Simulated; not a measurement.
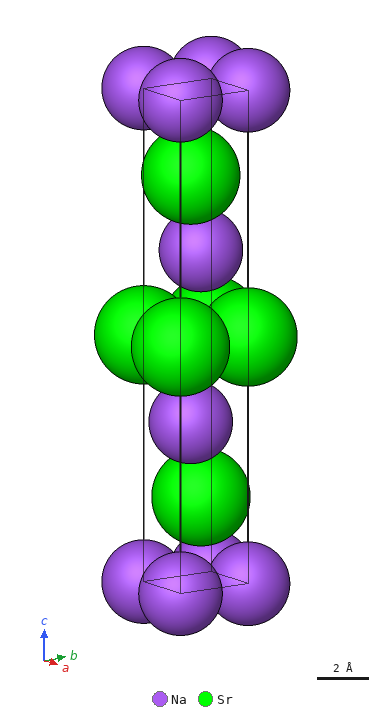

The image is a space-filling drawing of a crystal, viewed slightly off an axis. The box is the conventional unit cell; atoms on or close to its faces, edges and corners are drawn wherever they repeat.

NaSr, space group R-3m (No. 166), a = 4.154 Å, b = 4.154 Å, c = 19.513 Å, α = 90.00°, β = 90.00°, γ = 120.00°. Source of the structure: a structure type filled with these elements by a generator (whether the compound takes this form wasn't checked). Earlier steps of the study may have refined or changed the cell and positions. A calculation with the program used it as input.

This one geometry was computed with an electronic-structure code (DFT, plane waves, PAW) at three levels of theory: LDA, PBE and r2SCAN.

### How does the band gap change with the level of theory?

All levels give a metal.

### Collect the results in a table.

| level | cutoff (eV) | k-mesh of the run's cell | gap (eV) | pressure (GPa) |
| --- | --- | --- | --- | --- |
| LDA | 420 | 18×18×18 | metal | -1.0 |
| PBE | 420 | 18×18×18 | metal | 0.0 |
| r2SCAN | 500 | 18×18×18 | metal | 0.3 |

Gaps are taken on the k-mesh, the band path or extra points of each run.

Wall time of the runs with 2 atoms in the input: LDA single point, 89 s; PBE single point, 91 s; r2SCAN single point, 3.7 min. They ran on one thread of Arm Neoverse V2. Each time covers all that its run computed. The hosts were shared, and the program was a development build.
